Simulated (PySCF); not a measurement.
# USVWN5/def2-SVPD run of C3H3 (propargyl radical)

What is the energy change on altering one bond length of C3H3 (propargyl radical) at USVWN5/def2-SVPD? The job is set up through a Python script.

The results are computed with PySCF 2.14.0.

5 further runs of the same task are left out: 5 set aside as unsound or not needed.

## Step 1: The structure to begin with

C3H3: 6 atoms, total charge 0, spin state doublet. As SMILES, `[CH]=C=C`. Geometry: relaxed at GFN2-xTB.

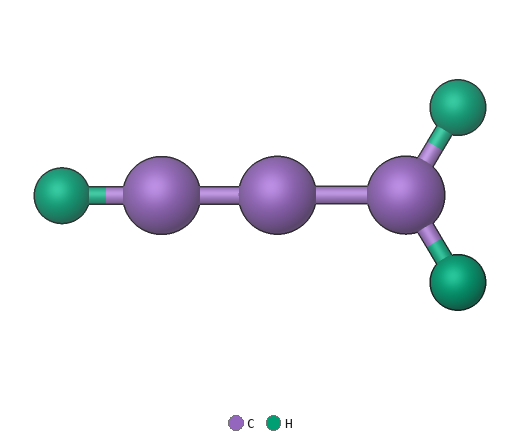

Viewed from a chosen angle; carbon purple, hydrogen teal.

## Step 2: The energy at USVWN5/def2-SVPD

The input, input.py:

```python
# propargyl radical
from pyscf import gto, dft

mol = gto.Mole()
mol.atom = [
    ('C', (-1.292660, -0.369350, -0.657880)),
    ('C', (-0.239960, -0.068180, -0.121770)),
    ('C', (0.927500, 0.266680, 0.472090)),
    ('H', (-2.197040, -0.631850, -1.119050)),
    ('H', (1.851370, 0.231880, -0.076190)),
    ('H', (0.950790, 0.570810, 1.502800)),
]
mol.charge = 0
mol.spin = 1
mol.verbose = 3
mol.max_memory = 1860
mol.basis = 'def2-svpd'
mol.build()

myscf = dft.UKS(mol, xc='svwn')
myscf.conv_tol = 1e-10
myscf.grids.level = 5
myscf.kernel()
if not myscf.converged:
    myscf = myscf.newton().run(myscf.mo_coeff, myscf.mo_occ)

energy = myscf.e_tot
print('E = %.10f Eh' % energy)
```

Started as:

```bash
$ OMP_NUM_THREADS=1 python input.py
```

Log:

```text
converged SCF energy = -114.822166509942  <S^2> = 0.75575708  2S+1 = 2.0057488
E = -114.8221665099 Eh
```

It took 15 s on 1 thread of Arm Neoverse V1, shared host; peak memory 0.26 GiB.

## Step 3: The distorted shape

The input, run.py:

```python
from pyscf import gto, dft

molecule = gto.M(
    atom='''
C   -1.754583  -0.351950  -0.383747
C   -0.701883  -0.050780   0.152363
C    0.465577   0.284080   0.746223
H   -2.658963  -0.614450  -0.844917
H    1.851370   0.231880  -0.076190
H    0.488867   0.588210   1.776933
''',
    basis='def2-svpd',
    spin=1,
    max_memory=1860,
    verbose=4,
)

mf = dft.UKS(molecule, xc='svwn')
mf.conv_tol = 1e-10
mf.grids.level = 5
mf.kernel()
if not mf.converged:
    mf = mf.newton().run(mf.mo_coeff, mf.mo_occ)

e_tot = mf.e_tot
print('E(%s) = %.9f' % ('SVWN5', e_tot))
```

Started as:

```bash
$ OMP_NUM_THREADS=1 python run.py
```

Log:

```text
PySCF version 2.14.0

[INPUT] num. atoms = 6
[INPUT] num. electrons = 21
[INPUT] charge = 0
[INPUT] spin (= nelec alpha-beta = 2S) = 1
[INPUT] symmetry False subgroup None
[INPUT] Mole.unit = angstrom
[INPUT] Symbol           X                Y                Z      unit          X                Y                Z       unit  Magmom
[INPUT]  1 C     -1.754583000000  -0.351950000000  -0.383747000000 AA   -3.315681332818  -0.665089109541  -0.725176731123 Bohr   0.0
[INPUT]  2 C     -0.701883000000  -0.050780000000   0.152363000000 AA   -1.326366641488  -0.095960292605   0.287924341517 Bohr   0.0
[INPUT]  3 C      0.465577000000   0.284080000000   0.746223000000 AA    0.879813019897   0.536833397466   1.410157097851 Bohr   0.0
[INPUT]  4 H     -2.658963000000  -0.614450000000  -0.844917000000 AA   -5.024711845352  -1.161142217239  -1.596661727989 Bohr   0.0
[INPUT]  5 H      1.851370000000   0.231880000000  -0.076190000000 AA    3.498582255236   0.438189693764  -0.143978233431 Bohr   0.0
[INPUT]  6 H      0.488867000000   0.588210000000   1.776933000000 AA    0.923824741338   1.111555803730   3.357916711702 Bohr   0.0

nuclear repulsion = 52.3957452295425
number of shells = 36
number of NR pGTOs = 120
number of NR cGTOs = 84
basis = def2-svpd
ecp = {}

[... 85 lines left out ...]
converged SCF energy = -114.754594366842  <S^2> = 0.75919294  2S+1 = 2.0091719
E(SVWN5) = -114.754594367
```

It took 15 s on 1 thread of Arm Neoverse V1, shared host; peak memory 0.26 GiB.

## Step 4: Summary of results

Level: USVWN5/def2-SVPD.

```
                                                         quantity          value
                                        first shape: total energy  -114.82217 Eh
                                       first shape: dipole moment         0.11 D
                  first shape: HOMO energy (highest over α and β)       -5.13 eV
                   first shape: LUMO energy (lowest over α and β)       -4.04 eV
                                                first shape: ⟨S²⟩          0.756
                                    distorted shape: total energy  -114.75459 Eh
                                   distorted shape: dipole moment         0.16 D
              distorted shape: HOMO energy (highest over α and β)       -5.17 eV
               distorted shape: LUMO energy (lowest over α and β)       -4.03 eV
                                            distorted shape: ⟨S²⟩          0.759
energy change with the C3–H5 bond stretched from 1.075 to 1.612 Å       1.839 eV
```

In words: With the C3–H5 bond stretched from 1.075 to 1.612 Å the energy rises by 1.84 eV (42 kcal/mol). The first shape isn't relaxed at this level, so the change isn't measured from a minimum. Mulliken charges (first shape) run from -0.76 on C1 to +1.28 on C2; in a basis this large or diffuse they mean little. Mulliken charges (distorted shape) run from -0.75 on C1 to +1.24 on C2; in a basis this large or diffuse they mean little.
